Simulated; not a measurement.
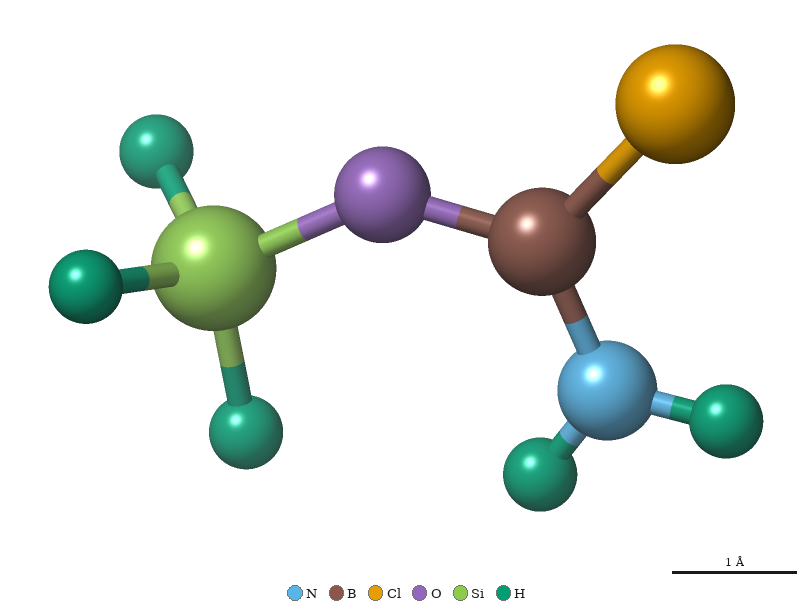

The structure as it stands in the input.

Input file:

```yaml
crystal:
  periodic: [false, false, false]
  atoms:
    - {symbol: N, position_ang: [-0.769157, 1.297214, 0.802129]}
    - {symbol: B, position_ang: [-0.775170, -0.094696, 0.921828]}
    - {symbol: Cl, position_ang: [-1.798588, -0.829447, 2.177963]}
    - {symbol: O, position_ang: [-0.047055, -0.929544, 0.138370]}
    - {symbol: Si, position_ang: [1.014336, -0.816446, -1.107875]}
    - {symbol: H, position_ang: [-0.219195, 1.786769, 0.118079]}
    - {symbol: H, position_ang: [-1.321140, 1.885534, 1.399007]}
    - {symbol: H, position_ang: [0.468210, -1.556940, -2.269341]}
    - {symbol: H, position_ang: [2.309108, -1.403001, -0.689060]}
    - {symbol: H, position_ang: [1.221751, 0.609559, -1.488099]}
basis:
  gaussian: {orbitals: "6-31G*"}
hamiltonian: {xc: {name: PBE}, dispersion: d3bjatm}
md: {timestep: 1 fs, n_steps: 20, ensemble: nve, temperature: 500, initial_velocities: maxwell_boltzmann, seed: 251}
```

It was started with:

```sh
dft run in.yaml --threads 4 --pin off --events-out ev --progress --plain --max-ram 10444MiB
```

Output (its end):

```
mean field -24683.57035800 eV, -907.1044795316 hartree, gradient 9.5e-6 eV, S^2 0.000000; 1 other end points of the search recorded, 0 dependent functions left out
the calculation of the forces begins
reference -24683.57039476 eV, -907.1044808827 hartree; 28, 28 occupied and 65, 65 virtual orbitals, 1113 factors
md step    20: t =    20.00 fs  T =   192.4 K  F+E_penalty+E_count = -24683.78276713 eV  E_kin = 0.198942 eV  conserved = -24683.58382478 eV  (29 SCF iters, 3 dispersion substeps)
Total energy: -24683.78280390 eV, -907.1122867743 hartree
Atom 0 at    -0.800256     1.361829     0.805152 Å, force    -0.367972    -1.860438    -0.575971 eV/Å
Atom 1 at    -0.776161    -0.019211     0.901399 Å, force    -0.584926    -1.771642     0.870309 eV/Å
Atom 2 at    -1.796053    -0.855522     2.179333 Å, force    -0.098605     0.438069    -0.227606 eV/Å
Atom 3 at    -0.069348    -0.935330     0.189570 Å, force     1.309674     0.356973    -1.296546 eV/Å
Atom 4 at     1.035680    -0.837740    -1.139553 Å, force    -1.568000     0.392910     0.607457 eV/Å
Atom 5 at    -0.020327     1.838771     0.502813 Å, force     2.133074     1.585381    -1.184153 eV/Å
Atom 6 at    -1.428325     1.882018     1.322527 Å, force    -1.589192     1.434227     1.532593 eV/Å
Atom 7 at     0.423418    -1.643659    -2.230378 Å, force     0.007674     0.002994    -0.165622 eV/Å
Atom 8 at     2.276735    -1.433633    -0.709571 Å, force     0.910411    -0.425174     0.305036 eV/Å
Atom 9 at     1.320008     0.573183    -1.615933 Å, force    -0.152138    -0.153301     0.134504 eV/Å
Dipole moment:     0.419821     0.584592    -0.386742 e Å
```

The run converged.

Run time: the calculation behind this (10 atoms in its input) took 22 s of wall time on 4 threads of Arm Neoverse V1. The host was shared with other jobs. The program was a development build.
